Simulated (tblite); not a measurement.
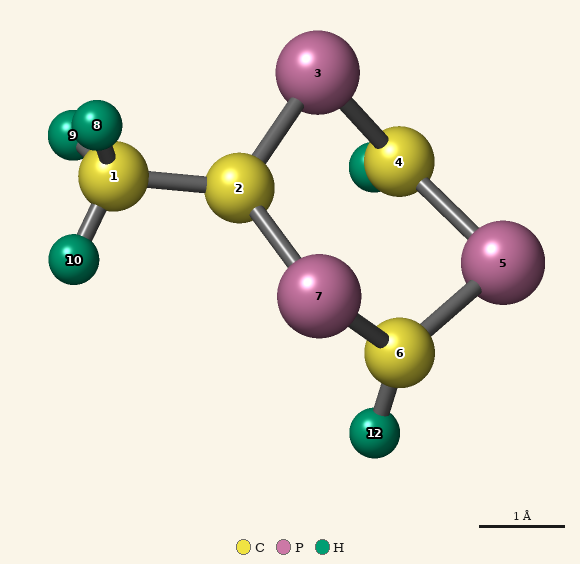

Starting structure of C4H5P3. Style: ball-and-stick. Shown at a tilt.

Method: tblite 0.8.0, GFN2-xTB geometry optimisation, gas phase.

```xyz
12

C     2.0103   -0.1042    0.6187
C     0.7454   -0.0397   -0.2046
P     0.2097    1.5676   -0.9218
C    -1.5644    1.4436   -0.4445
P    -2.6121    0.1246   -1.1759
C    -1.7173   -1.2691   -0.3996
P     0.0263   -1.6069   -0.8830
H     2.8847   -0.1542   -0.0294
H     2.1023    0.7828    1.2553
H     1.9963   -0.9763    1.2839
H    -1.9359    2.0030    0.4086
H    -2.1441   -1.7718    0.4663
```

**Predict the outcome.**

After 45 geometry steps the energy has fallen by 475.0 kJ/mol. The largest moves after the best rigid fit, 1.08 Å, are those of H11 and H12. By element the largest moves are H 1.08 Å, P 0.94 Å, C 0.40 Å. Near-neighbour distances that change, for instance: C2–P7 1.853 → 1.743 Å, C4–P5 1.836 → 1.729 Å, P5–C6 1.829 → 1.729 Å, C2–P3 1.840 → 1.744 Å. Bond angles that change, for instance: P5–C6–P7 119.5° → 135.0°, P3–C4–P5 119.7° → 135.0°, P3–C2–P7 118.9° → 131.8°. Among other motions, torsion angles change about C6–P7 by about 70°, P5–C6 by about 70°, P3–C4 by about 70°.

The structure at the end:

```xyz
12

C     2.1504   -0.1114    0.5267
C     0.6794   -0.0355    0.1872
P     0.0776    1.5896   -0.0047
C    -1.5915    1.4534   -0.4323
P    -2.6855    0.1386   -0.6855
C    -1.7436   -1.2811   -0.3932
P    -0.1014   -1.5881    0.0500
H     2.7446   -0.1548   -0.3879
H     2.4699    0.7671    1.0866
H     2.3742   -1.0049    1.1087
H    -2.0581    2.4268   -0.5729
H    -2.3149   -2.2005   -0.5086
```

The end point in the same view:

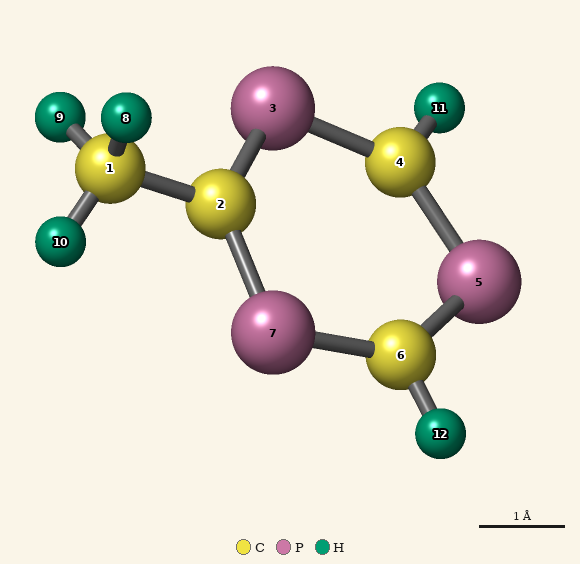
